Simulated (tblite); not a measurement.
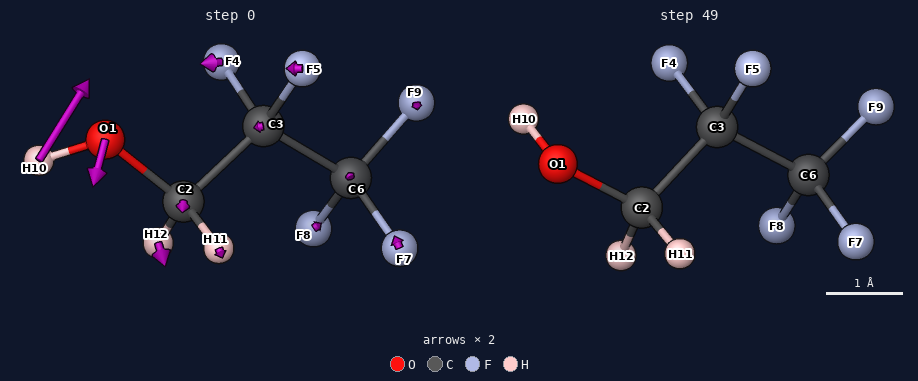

The structure of C3H3F5O before (left) and after (right) a relaxation, at one scale. The purple arrows give the displacements, 2 times their true length.

Style: ball-and-stick. Shown at a tilt.

Method: GFN2-xTB geometry optimisation, gas phase in tblite. 

Describe what moved and what it gained.

After 49 geometry steps the energy has fallen by 40.6 kJ/mol. The atom that moves furthest after the best rigid fit is H10 (0.67 Å). Largest moves by element: H 0.67 Å, O 0.34 Å, F 0.17 Å, C 0.09 Å. Near-neighbour distances that change, for instance: C6–F9 1.373 → 1.326 Å, O1–C2 1.430 → 1.388 Å, C6–F8 1.377 → 1.336 Å, C6–F7 1.369 → 1.335 Å. Bond angles that change, for instance: O1–C2–C3 104.0° → 111.9°, C3–C6–F9 107.0° → 112.8°, H11–C2–H12 115.1° → 109.6°. Among other motions, groups turn about O1–C2 by about 75°. The run took 0.19 s on 1 thread of Arm Neoverse V2, on a shared host.
